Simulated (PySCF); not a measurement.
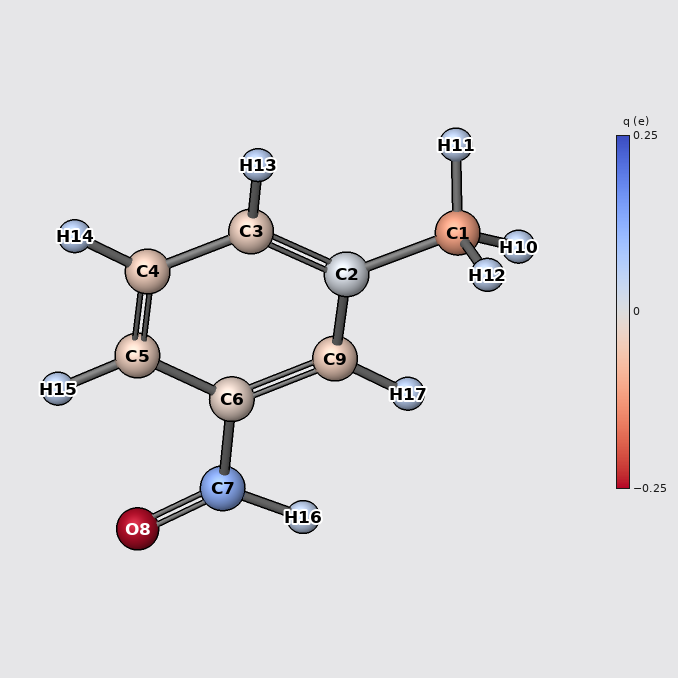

Atoms are coloured by their Hirshfeld charges. The geometry was computed by an optimisation with PBE0-D3(BJ)/def2-SVP. No frequency run is at hand to confirm it as a minimum. Level of theory: PBE0/pcSseg-1 in benzene (IEF-PCM) (PySCF 2.14.0).

List the Hirshfeld charges.

| atom | value (e) |
| --- | --- |
| C1 | −0.11 |
| C2 | 0.01 |
| C3 | −0.04 |
| C4 | −0.04 |
| C5 | −0.04 |
| C6 | −0.03 |
| C7 | 0.12 |
| O8 | −0.25 |
| C9 | −0.04 |
| H10 | 0.05 |
| H11 | 0.05 |
| H12 | 0.05 |
| H13 | 0.06 |
| H14 | 0.06 |
| H15 | 0.05 |
| H16 | 0.05 |
| H17 | 0.05 |

Run time: the PBE0/pcSseg-1 NMR shielding run behind this (17 atoms in its input) took 87 s on one thread (processor not recorded).
